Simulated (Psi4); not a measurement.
**CH3Cl2Si (SMILES [CH2][SiH](Cl)Cl) at UPBE0/6-31G(d) (spherical functions)**

Aim: the vertical ionisation energy of CH3Cl2Si at UPBE0/6-31G* (spherical functions), from 2 runs. 

The calculation is run with Psi4 1.11.

3 further runs of the same task are left out: 3 that didn't finish.

**1. The system as given**

CH3Cl2Si: 7 atoms, total charge 0, spin state doublet. SMILES: `[CH2][SiH](Cl)Cl`. The coordinates come from a PBE0-D4/def2-TZVP relaxation. This is one conformer, not always the lowest.

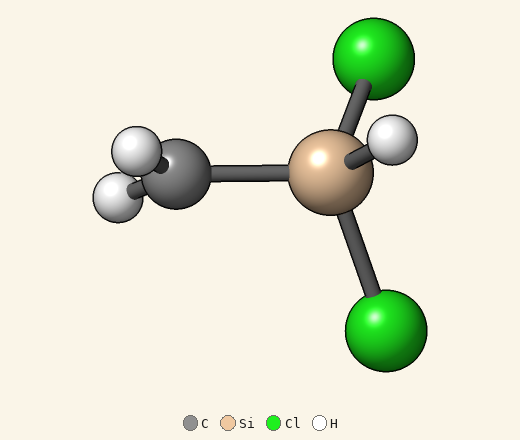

Viewed from a chosen angle; carbon grey, silicon light orange, chlorine green, hydrogen white.

**2. Energy and forces at UPBE0/6-31G(d) (spherical functions)**

Contents of job.py:

```python
import psi4

psi4.set_memory('2200 MB')
psi4.set_num_threads(1)
psi4.core.set_output_file('ch3cl2si.out', False)

m = psi4.geometry("""
0 2
C
Si 1 1.822577
Cl 2 2.049014 1 110.0375
Cl 2 2.048751 1 109.98181 3 -118.70851
H 1 1.084948 2 122.14119 4 -58.24878
H 1 1.085069 5 115.80329 2 179.84052
H 2 1.475195 1 112.53432 5 -178.91823
units angstrom
symmetry c1
""")

psi4.set_options({
    'basis': '6-31G*',
    'reference': 'uks',
    'puream': True,
    'e_convergence': 1e-09,
    'd_convergence': 1e-08,
    'scf_type': 'pk',
    'dft_radial_points': 99,
    'dft_spherical_points': 590,
    'maxiter': 100,
})

E, wfn = psi4.gradient('PBE0', return_wfn=True)
psi4.oeprop(wfn, 'WIBERG_LOWDIN_INDICES', 'LOWDIN_CHARGES', 'MAYER_INDICES')
print('gradient / Eh bohr^-1')
print(E.np.round(6))
print(f'energy = {wfn.energy():.10f} Eh')
```

On the command line:

```bash
python job.py
```

ch3cl2si.out:

```text
[...]
  Running in c1 symmetry.
[...]
  Nuclear repulsion =  261.789124727627154
[...]
  Multiplicity = 2
[...]
  Nalpha       = 29
  Nbeta        = 28
[...]
    Number of basis functions: 74
[...]
   @UKS iter   1: -1249.20177319684672   -1.80379e-01   5.85836e-03 DIIS/ADIIS
[...]
   @UKS iter  12: -1249.31537932776268   -4.09273e-12   5.93224e-09 DIIS
[...]
   @S^2 Observed:                7.539673637E-01
[...]
    Orbital Energies [Eh]
    ---------------------
    Alpha Occupied:
       1A   -101.700029     2A   -101.699970     3A    -66.322664
       4A    -10.269032     5A     -9.532778     6A     -9.532708
       7A     -7.265568     8A     -7.265513     9A     -7.259495
      10A     -7.259435    11A     -7.259201    12A     -7.259137
      13A     -5.401044    14A     -3.736568    15A     -3.734787
      16A     -3.732072    17A     -0.875889    18A     -0.848064
      19A     -0.739127    20A     -0.553225    21A     -0.473946
      22A     -0.432532    23A     -0.424386    24A     -0.414449
      25A     -0.357231    26A     -0.352901    27A     -0.339597
      28A     -0.334704    29A     -0.281863
    Alpha Virtual:
[...]
  @UKS Final Energy: -1249.31537932776268
   => Energetics <=
    Nuclear Repulsion Energy =            261.7891247276271542
    One-Electron Energy =               -2246.6024166857373530
    Two-Electron Energy =                 798.6290436251364326
    DFT Exchange-Correlation Energy =     -63.1311309947890109
    Empirical Dispersion Energy =           0.0000000000000000
    VV10 Nonlocal Energy =                  0.0000000000000000
    Total Energy =                      -1249.3153793277626846
[...]
 Multipole Moments:
 ------------------------------------------------------------------------------------
     Multipole            Electronic (a.u.)      Nuclear  (a.u.)        Total (a.u.)
 ------------------------------------------------------------------------------------
 L = 1.  Multiply by 2.5417464519 to convert [e a0] to [Debye]
 Dipole X            :         -2.6983535            3.1613071            0.4629535
 Dipole Y            :         -1.5956966            1.8689052            0.2732086
 Dipole Z            :          4.6530168           -5.4551992           -0.8021824
 Magnitude           :                                                    0.9656425
[...]
  -Total Gradient:
     Atom            X                  Y                   Z
    ------   -----------------  -----------------  -----------------
       1       -0.000063694783    -0.000065513471     0.002022408997
       2       -0.002261579100    -0.001333183131    -0.000414558559
       3       -0.000444540824     0.004488435624    -0.001678400140
       4        0.003712478465    -0.002541843576    -0.001658284086
       5        0.001233578250     0.000702352610     0.001197295587
       6       -0.001304240779    -0.000732479829     0.001028609220
       7       -0.000869426103    -0.000516114797    -0.000504391076
[...]
```

Standard output:

```text
gradient / Eh bohr^-1
[[-6.400e-05 -6.600e-05  2.022e-03]
 [-2.262e-03 -1.333e-03 -4.150e-04]
 [-4.450e-04  4.488e-03 -1.678e-03]
 [ 3.712e-03 -2.542e-03 -1.658e-03]
 [ 1.234e-03  7.020e-04  1.197e-03]
 [-1.304e-03 -7.320e-04  1.029e-03]
 [-8.690e-04 -5.160e-04 -5.040e-04]]
energy = -1249.3153793278 Eh
```

It took 48 s on 1 thread of Intel Xeon Platinum 8259CL at 2.50GHz (Skylake/Cascade Lake), shared host; peak memory 0.93 GiB.

**3. The singlet cation: the energy at PBE0/6-31G(d) (spherical functions)**

Contents of calc.in:

```
memory 2200 mb

molecule molecule1 {
  1 1
  C     -0.692700     0.892600     0.197500
  Si     0.466300    -0.499500    -0.003900
  Cl     1.593800    -0.235400    -1.694300
  Cl    -0.574000    -2.252500    -0.209200
  H     -1.447700     1.127200    -0.545500
  H     -0.668800     1.540600     1.067500
  H      1.384500    -0.641000     1.142000
  symmetry c1
}

set puream true
set e_convergence 1e-09
set d_convergence 1e-08
set scf_type pk
set dft_radial_points 99
set dft_spherical_points 590

energy("pbe0/6-31G*")
```

On the command line:

```bash
psi4 -i calc.in -o calc.out -n 1
```

calc.out:

```text
[...]
  Running in c1 symmetry.
[...]
  Nuclear repulsion =  261.789143782980091
[...]
  Multiplicity = 1
[...]
  Nalpha       = 28
  Nbeta        = 28
[...]
    Number of basis functions: 74
[...]
   @RKS iter   1: -1248.92686964400855    9.45249e-02   2.53162e-03 DIIS/ADIIS
[...]
   @RKS iter  13: -1248.94865016569452    4.54747e-13   1.82013e-09 DIIS
[...]
    Orbital Energies [Eh]
    ---------------------
    Doubly Occupied:
       1A   -101.911252     2A   -101.910595     3A    -66.536596
       4A    -10.607311     5A     -9.742433     6A     -9.741803
       7A     -7.475491     8A     -7.474826     9A     -7.469868
      10A     -7.469255    11A     -7.467743    12A     -7.467131
      13A     -5.616770    14A     -3.951587    15A     -3.950853
      16A     -3.947830    17A     -1.080755    18A     -1.049159
      19A     -1.007614    20A     -0.779574    21A     -0.749956
      22A     -0.662407    23A     -0.630958    24A     -0.616198
      25A     -0.556357    26A     -0.548148    27A     -0.533700
      28A     -0.533161
[...]
  @RKS Final Energy: -1248.94865016569452
   => Energetics <=
    Nuclear Repulsion Energy =            261.7891437829800907
    One-Electron Energy =               -2234.0101726040038557
    Two-Electron Energy =                 786.1299443268419509
    DFT Exchange-Correlation Energy =     -62.8575656715127735
    Empirical Dispersion Energy =           0.0000000000000000
    VV10 Nonlocal Energy =                  0.0000000000000000
    Total Energy =                      -1248.9486501656945165
[...]
 Multipole Moments:
 ------------------------------------------------------------------------------------
     Multipole            Electronic (a.u.)      Nuclear  (a.u.)        Total (a.u.)
 ------------------------------------------------------------------------------------
 L = 1.  Multiply by 2.5417464519 to convert [e a0] to [Debye]
 Dipole X            :          0.7403529           -1.9619314           -1.2215786
 Dipole Y            :         -2.7114305            4.9504236            2.2389931
 Dipole Z            :         -2.6116291            3.8587550            1.2471259
 Magnitude           :                                                    2.8391315
[...]
```

Wall time 26 s (1 thread of Intel Xeon Platinum 8259CL at 2.50GHz (Skylake/Cascade Lake), shared host); peak memory 0.93 GiB.

**4. Results**

Level: UPBE0/6-31G* (spherical functions).

| quantity | value |
| --- | --- |
| doublet CH3Cl2Si: total energy | -1249.31538 Eh |
| doublet CH3Cl2Si: dipole moment | 2.45 D |
| doublet CH3Cl2Si: HOMO energy (highest over α and β) | -7.67 eV |
| doublet CH3Cl2Si: LUMO energy (lowest over α and β) | -2.90 eV |
| doublet CH3Cl2Si: ⟨S²⟩ | 0.754 |
| doublet CH3Cl2Si: largest force on an atom | 0.247 eV/Å |
| singlet cation: total energy | -1248.94865 Eh |
| singlet cation: HOMO energy | -14.51 eV |
| singlet cation: LUMO energy | -11.95 eV |
| singlet cation: HOMO–LUMO gap | 2.56 eV |
| vertical ionisation energy (to the singlet cation) | 9.979 eV |

What this shows: Removing an electron at fixed nuclei costs 9.98 eV (230 kcal/mol). Only the singlet of the ionised species was computed; a triplet could lie lower.
